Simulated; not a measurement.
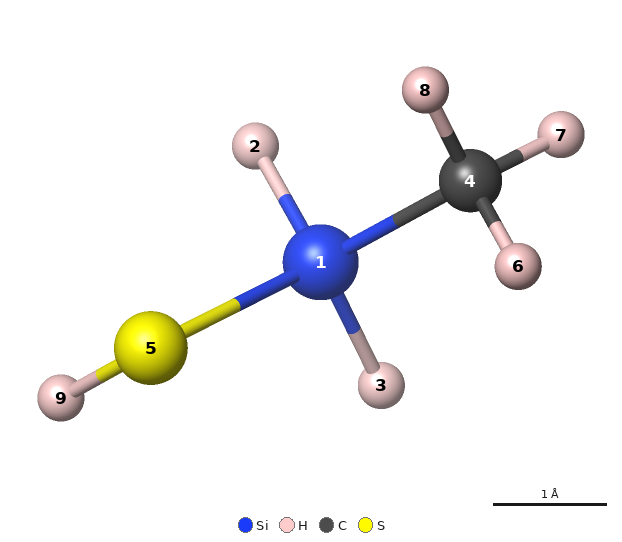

Computed geometry: PBE0-D4/def2-TZVP optimisation.

Give the bond lengths.

| bond | length (Å) |
| --- | --- |
| Si1–H2 | 1.488 |
| Si1–H3 | 1.488 |
| Si1–C4 | 1.863 |
| Si1–S5 | 2.144 |
| C4–H6 | 1.092 |
| C4–H7 | 1.093 |
| C4–H8 | 1.092 |
| S5–H9 | 1.343 |

Run time: the PBE0-D4/def2-TZVP relaxation behind this (9 atoms in its input) took 11 s of wall time on 4 threads of Arm Neoverse V2. The host was shared, and the program was a development build.
